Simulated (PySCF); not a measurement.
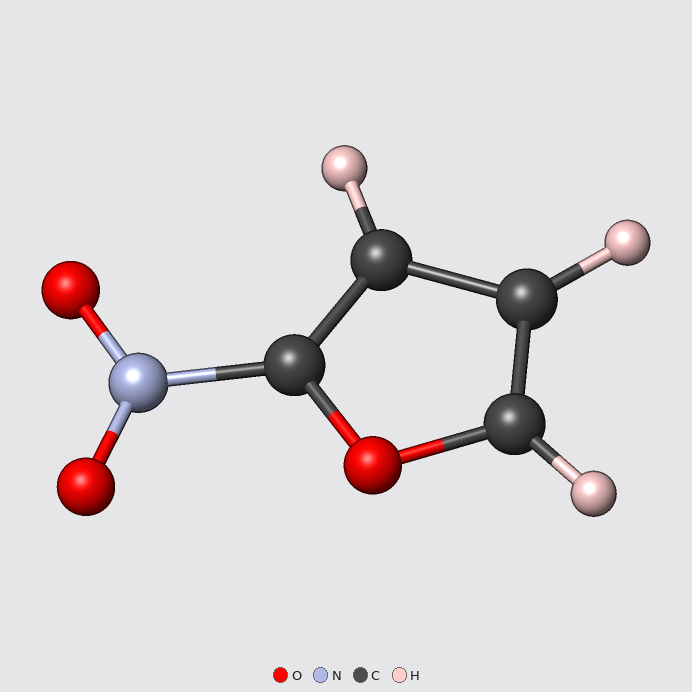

Simulated data, not a measurement (program: PySCF).

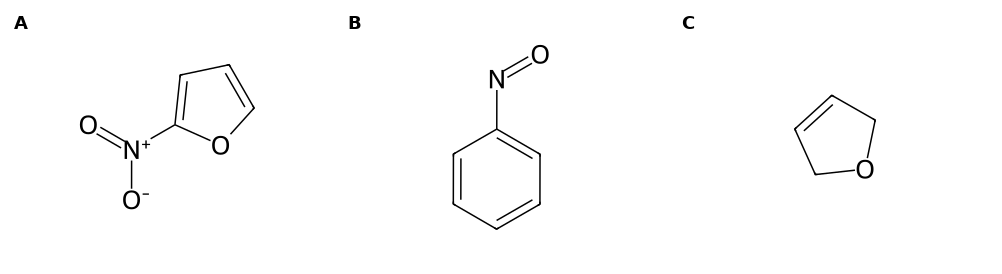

Question: The first picture shows one of the molecules drawn in the second. Which?

Answer: A, `O=[N+]([O-])c1ccco1`.

Run times: 3 timed runs behind this (inputs of 11 to 13 atoms) needed 2.1 to 6.1 min of wall time each, on one thread of Arm Neoverse V1. The hosts were shared with other jobs.
